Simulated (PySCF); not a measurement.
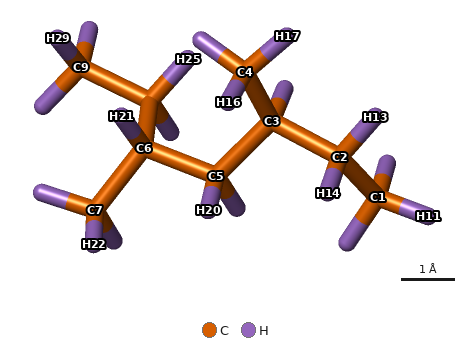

Fig. 1: The structure as given in the input (stick view, seen at a tilt; atoms are numbered from 1 in the order of the input).

## NMR shielding calculation of C9H20

System: C9H20.
Method: GIAO PBE0/pcSseg-1 NMR shielding, non-relativistic, gas phase (PySCF 2.14.0).

The geometry comes from this level: GFN2-xTB. Figures and captions count atoms from 1; the log counts them from 0 in places.

The input:
```
{"job": {"xc": "PBE0", "basis": "pcSseg-1", "kind": "nmr", "pop": false}, "charge": 0, "multiplicity": 1}
C     -3.164031    -1.067815    -0.076721
C     -2.675104     0.373063    -0.173481
C     -1.216507     0.567071     0.265402
C     -0.911437     2.061349     0.361300
C     -0.264669    -0.141221    -0.706433
C      1.238216     0.008556    -0.429592
C      2.010890    -0.691564    -1.548111
C      1.615861    -0.559542     0.942573
C      3.079010    -0.339332     1.312217
H     -2.652935    -1.709290    -0.789541
H     -4.230335    -1.115944    -0.286840
H     -2.995328    -1.460929     0.923733
H     -3.310090     0.994995     0.462463
H     -2.792025     0.728067    -1.200170
H     -1.109792     0.125420     1.261636
H     -0.937629     2.518242    -0.625835
H     -1.649290     2.558806     0.987499
H      0.068327     2.234571     0.797639
H     -0.496279    -1.208001    -0.708420
H     -0.463714     0.240851    -1.711543
H      1.502260     1.070410    -0.452172
H      1.694807    -0.316910    -2.519465
H      3.079203    -0.518432    -1.454513
H      1.830374    -1.764471    -1.520852
H      0.999273    -0.081533     1.705315
H      1.393852    -1.629313     0.959716
H      3.742268    -0.905966     0.664452
H      3.257491    -0.658075     2.337040
H      3.337423     0.714888     1.233563
```

The first line tells a small driver script what to run in PySCF; the rest is the geometry in Å.

Machine: 1 CPU thread, shared host.

Command:
```bash
OMP_NUM_THREADS=1 python <driver script> task.json out
```

Output:
```
coarse grid: 22176 points
cycle   1  E = -354.3812614625  dE =  6.173e-01  |g| = 5.429e-01  |ddm| = 4.444e+00
cycle   2  E = -354.3655009042  dE =  1.576e-02  |g| = 6.089e-01  |ddm| = 1.083e+00
cycle   3  E = -354.4642889411  dE = -9.879e-02  |g| = 3.300e-02  |ddm| = 5.934e-01
cycle   4  E = -354.4644343256  dE = -1.454e-04  |g| = 2.174e-02  |ddm| = 5.570e-02
cycle   5  E = -354.4645456385  dE = -1.113e-04  |g| = 3.784e-03  |ddm| = 2.256e-02
cycle   6  E = -354.4645488659  dE = -3.227e-06  |g| = 6.906e-04  |ddm| = 3.598e-03
final grid: 208312 points
cycle   7  E = -354.5234173511  dE = -1.048e-04  |g| = 1.206e-02  |ddm| = 5.311e-02
cycle   8  E = -354.5234069102  dE =  1.044e-05  |g| = 1.364e-02  |ddm| = 2.306e-02
cycle   9  E = -354.5234556707  dE = -4.876e-05  |g| = 5.836e-04  |ddm| = 1.256e-02
cycle  10  E = -354.5234557353  dE = -6.462e-08  |g| = 2.912e-04  |ddm| = 1.018e-03
cycle  11  E = -354.5234557552  dE = -1.988e-08  |g| = 5.274e-05  |ddm| = 2.758e-04
cycle  12  E = -354.5234557558  dE = -6.173e-10  |g| = 1.222e-05  |ddm| = 5.578e-05
```

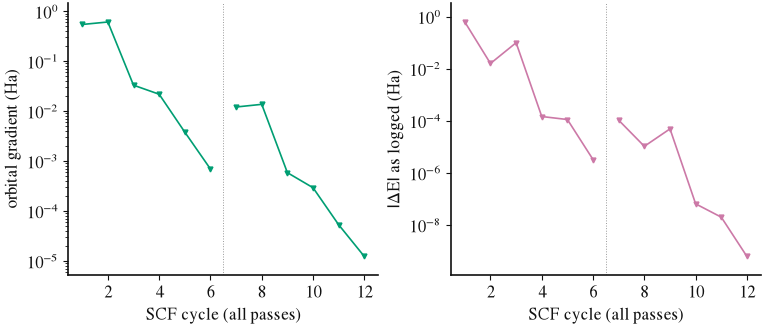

Fig. 2: Convergence of the self-consistent field: orbital gradient and size of the energy change against the SCF cycle. The dotted line marks the change from a coarse to the final integration grid. The first 6 cycles use a coarse grid, the final grid takes over at cycle 7, and the field converges after 12 cycles in all.

```
converged SCF energy = -354.5234557558

GIAO shielding tensors (ppm)
atom      isotropic    diamagn.    paramagn.     s11        s22        s33       span
  0 C      172.276     246.651     -74.375    157.945    172.317    186.567     28.622
  1 C      150.681     248.109     -97.428    136.184    143.093    172.766     36.582
  2 C      151.896     247.672     -95.776    143.483    150.446    161.759     18.276
  3 C      164.380     249.367     -84.987    150.005    157.588    185.548     35.543
  4 C      139.918     252.086    -112.168    113.908    143.814    162.032     48.123
  5 C      151.788     249.001     -97.212    142.273    148.872    164.219     21.946
  6 C      164.211     248.300     -84.089    148.111    157.442    187.081     38.969
  7 C      156.776     249.859     -93.083    141.215    158.836    170.276     29.061
  8 C      172.175     245.619     -73.444    158.747    170.591    187.186     28.440
  9 H       30.497      31.276      -0.779     25.188     30.909     35.393     10.205
 10 H       30.591      27.075       3.516     25.667     27.578     38.528     12.861
 11 H       31.047      30.610       0.437     26.726     29.426     36.987     10.261
 12 H       30.268      31.556      -1.288     24.463     30.308     36.033     11.569
 13 H       30.727      32.334      -1.608     26.910     30.217     35.053      8.143
 14 H       30.424      35.859      -5.435     26.970     30.694     33.609      6.639
 15 H       31.230      32.586      -1.356     28.058     28.753     36.878      8.820
 16 H       30.848      31.619      -0.771     26.380     28.401     37.763     11.382
 17 H       30.405      33.273      -2.868     24.531     30.919     35.764     11.233
 18 H       30.286      36.798      -6.512     24.760     32.309     33.788      9.028
 19 H       31.056      36.500      -5.443     26.020     32.409     34.740      8.721
 20 H       30.423      36.268      -5.845     26.260     31.018     33.990      7.730
 21 H       30.839      31.394      -0.555     26.213     28.901     37.404     11.191
 22 H       30.216      31.300      -1.084     24.655     29.234     36.758     12.103
 23 H       31.271      31.870      -0.598     27.990     28.794     37.031      9.041
 24 H       30.040      35.117      -5.078     23.344     32.568     34.207     10.862
 25 H       31.167      34.109      -2.942     26.566     31.321     35.613      9.047
 26 H       30.495      29.523       0.971     25.275     29.895     36.314     11.039
 27 H       30.520      27.925       2.595     25.552     27.713     38.294     12.741
 28 H       31.068      29.943       1.125     26.543     29.307     37.353     10.810
```

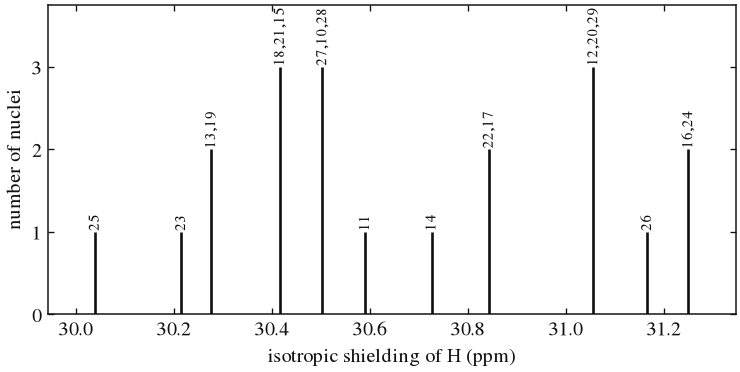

Fig. 3: Isotropic shieldings of the hydrogen nuclei in this fixed geometry, labelled by atom number; shielding grows to the right, so chemical shift grows to the left. The least shielded is H25 (30.0 ppm), the most shielded H24 (31.3 ppm).

Key numbers:

```csv
quantity,value
outcome,converged
total energy,−354.523456 hartree
HOMO,−8.39 eV
LUMO,1.49 eV
dipole moment,0.10 D
"isotropic shielding, C",139.9 to 172.3 ppm
"isotropic shielding, H",30.0 to 31.3 ppm
wall time,89 s
peak memory,1.4 GiB
```

Hardware used: one thread of Arm Neoverse N1. The machine was shared with other jobs.
